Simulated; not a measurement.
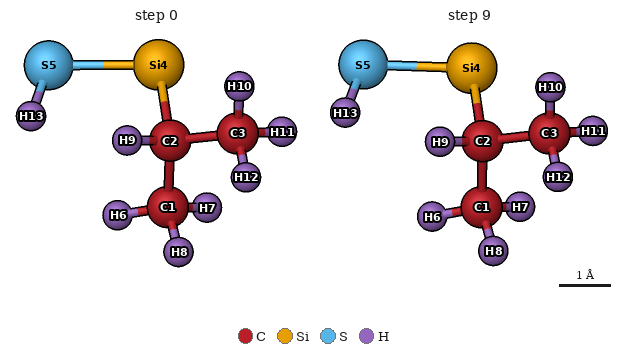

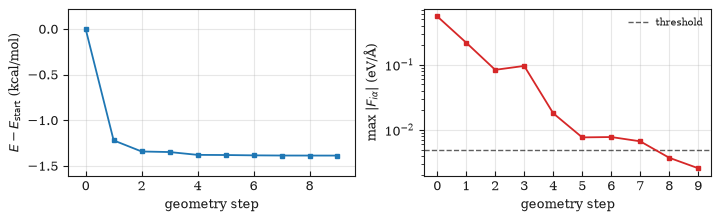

First and last geometry of a relaxation of C$_{3}$H$_{8}$SSi, with the history of the run. The picture is a ball-and-stick view, seen at a tilt.

The start comes from PBE-D4/def2-SVP.

These are results of RKS PBE0-D4/def2-TZVP, not measurements.

Input file:
```yaml
crystal:
  periodic: [false, false, false]
  atoms:
    - {symbol: C, position_ang: [-1.236902, -0.306168, 0.192496]}
    - {symbol: C, position_ang: [0.262855, 0.025895, 0.070151]}
    - {symbol: C, position_ang: [1.128123, -1.242533, 0.096392]}
    - {symbol: Si, position_ang: [0.517728, 0.992383, -1.609084]}
    - {symbol: S, position_ang: [-0.060577, 2.984969, -0.989141]}
    - {symbol: H, position_ang: [-1.863799, 0.605264, 0.272184]}
    - {symbol: H, position_ang: [-1.603753, -0.886487, -0.683084]}
    - {symbol: H, position_ang: [-1.432220, -0.931232, 1.091554]}
    - {symbol: H, position_ang: [0.556732, 0.688463, 0.916039]}
    - {symbol: H, position_ang: [2.212301, -1.013094, 0.036369]}
    - {symbol: H, position_ang: [0.886779, -1.916485, -0.754010]}
    - {symbol: H, position_ang: [0.963052, -1.823573, 1.030092]}
    - {symbol: H, position_ang: [-0.309920, 2.787900, 0.344842]}
basis:
  gaussian: {orbitals: def2-TZVP}
hamiltonian: {xc: pbe0, dispersion: d4}
relax: {f_tol: 0.005, max_steps: 150}
```

Question: What do the curves and the structures tell?

Answer: It converged. After 9 geometry steps the energy has fallen by 1.39 kcal/mol. Largest force component: 0.55 eV/Å at the start, 0.0026 eV/Å at the end. H13 moves most after the best rigid fit: 0.086 Å. Largest moves by element: H 0.086 Å, Si 0.067 Å, S 0.040 Å, C 0.026 Å. Some distances before and after: C2–Si4 1.954 → 1.919 Å, Si4–S5 2.165 → 2.135 Å, S5–H13 1.371 → 1.348 Å, C1–H6 1.109 → 1.092 Å. The run took roughly 2.8 core-minutes on a shared host.

```csv
step,"E − E(0), kcal/mol","largest force component, eV/Å"
0,0.00,0.5548
1,-1.22,0.2188
2,-1.34,0.0838
3,-1.35,0.0962
4,-1.38,0.0181
5,-1.38,0.0077
6,-1.38,0.0078
7,-1.39,0.0067
8,-1.39,0.0037
9,-1.39,0.0026
```
